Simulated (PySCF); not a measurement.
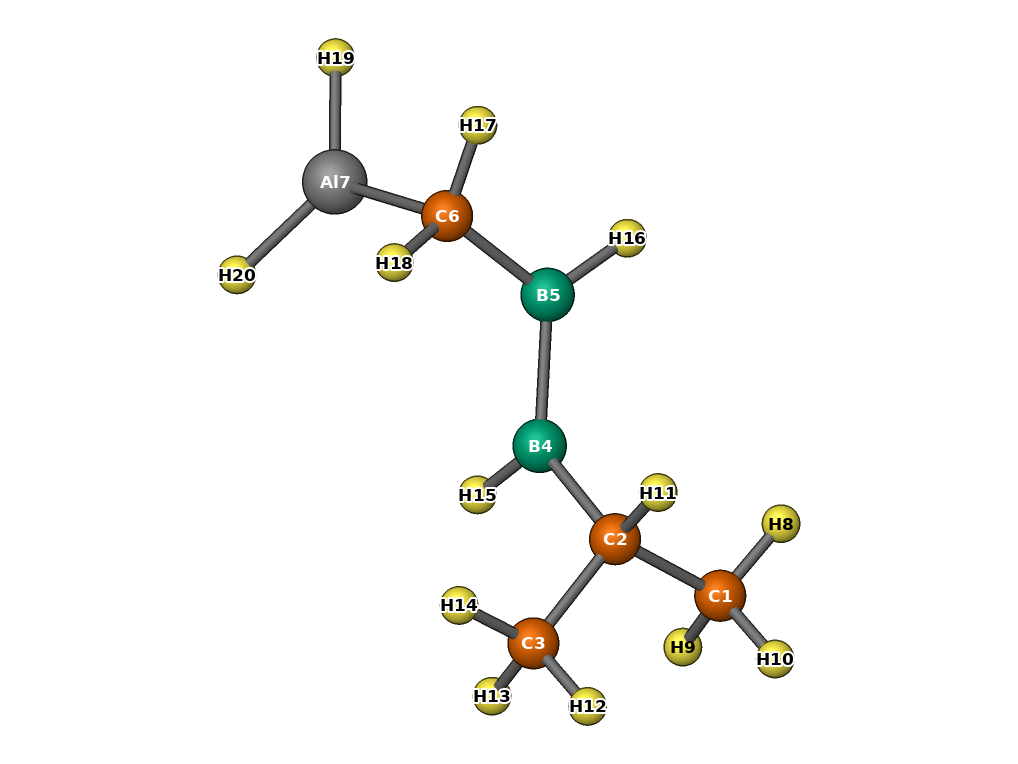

The questions are on isotropic NMR shieldings of the B atoms. The geometry was computed by an optimisation with GFN2-xTB. No frequency run is at hand to confirm it as a minimum. Level of theory: GIAO PBE0/pcSseg-1 NMR shielding, non-relativistic, gas phase (PySCF 2.14.0).

Give the isotropic NMR shieldings of the B atoms atom by atom.

| atom | σ (ppm) |
| --- | --- |
| B4 | −5.4 |
| B5 | 10.8 |

The geometry is semi-empirical. Around Al, B such bond lengths and angles can be off by a tenth of an ångström or more and by several degrees, and values that hang on the shape move with them.

Timing: the PBE0/pcSseg-1 NMR shielding run behind this (20 atoms in its input) took 54 s of wall time on one thread of Arm Neoverse N1, with a peak memory of 0.85 GiB. The host was shared with other jobs.
